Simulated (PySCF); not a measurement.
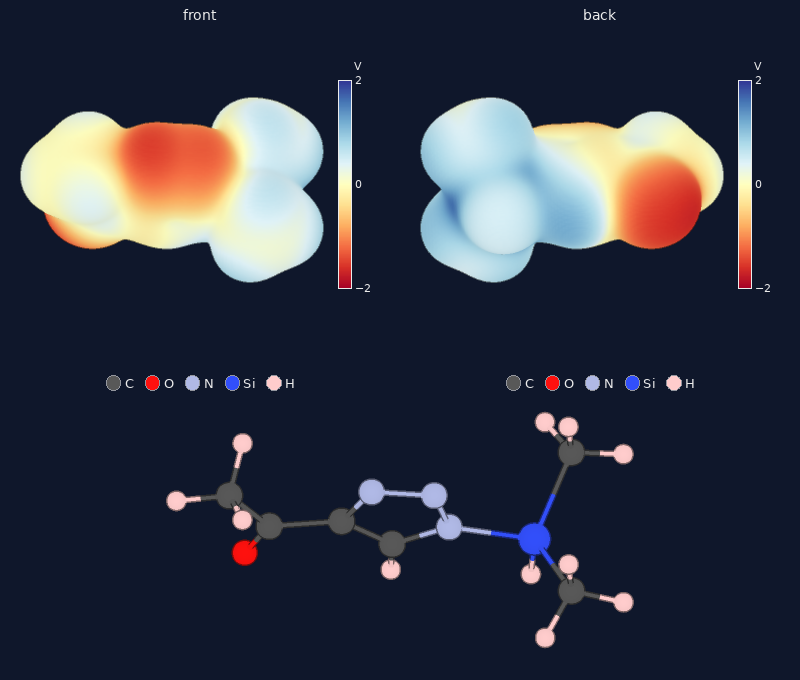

Figure 1: C6H11N3OSi (SMILES CC(=O)c1cn([SiH](C)C)nn1). The electrostatic potential painted on the density surface at 0.001 e/bohr³, seen from the front and from behind; red is negative and blue positive. The bare structure is drawn below in the same view.

Geometry: GFN2-xTB.

These are results of PySCF 2.14.0, PBE0/pcSseg-1, SCF density, gas phase, non-relativistic, not measurements.

```yaml
atoms:
  - { symbol: C, position_ang: [4.0690, 0.5720, 0.6598] }
  - { symbol: C, position_ang: [3.2140, -0.0306, -0.4193] }
  - { symbol: O, position_ang: [3.6551, -0.5264, -1.4330] }
  - { symbol: C, position_ang: [1.7738, 0.0266, -0.1521] }
  - { symbol: C, position_ang: [0.7206, -0.4295, -0.9276] }
  - { symbol: N, position_ang: [-0.3914, -0.1342, -0.2334] }
  - { symbol: Si, position_ang: [-2.1216, -0.4016, -0.5683] }
  - { symbol: C, position_ang: [-2.7512, -1.4915, 0.8460] }
  - { symbol: C, position_ang: [-2.9070, 1.3209, -0.6058] }
  - { symbol: N, position_ang: [-0.0330, 0.4745, 0.9123] }
  - { symbol: N, position_ang: [1.2283, 0.5727, 0.9682] }
  - { symbol: H, position_ang: [3.8744, 0.0601, 1.5992] }
  - { symbol: H, position_ang: [5.1202, 0.4919, 0.3974] }
  - { symbol: H, position_ang: [3.7926, 1.6151, 0.7950] }
  - { symbol: H, position_ang: [0.6999, -0.9195, -1.8765] }
  - { symbol: H, position_ang: [-2.1136, -1.0736, -1.8730] }
  - { symbol: H, position_ang: [-3.7997, -1.7402, 0.7167] }
  - { symbol: H, position_ang: [-2.1951, -2.4231, 0.9084] }
  - { symbol: H, position_ang: [-2.6426, -0.9815, 1.8000] }
  - { symbol: H, position_ang: [-3.9661, 1.2672, -0.8371] }
  - { symbol: H, position_ang: [-2.4377, 1.9573, -1.3514] }
  - { symbol: H, position_ang: [-2.7993, 1.8127, 0.3577] }
```

Where is the surface potential most negative and most positive?

The most negative region (about −1.6 V) lies over O3, the most positive (about +1.5 V) over Si7. O3 is a likely acceptor of a hydrogen bond.

Timing: the PBE0/pcSseg-1 NMR shielding run behind this (22 atoms in its input) took 58 s on one thread (processor not recorded).
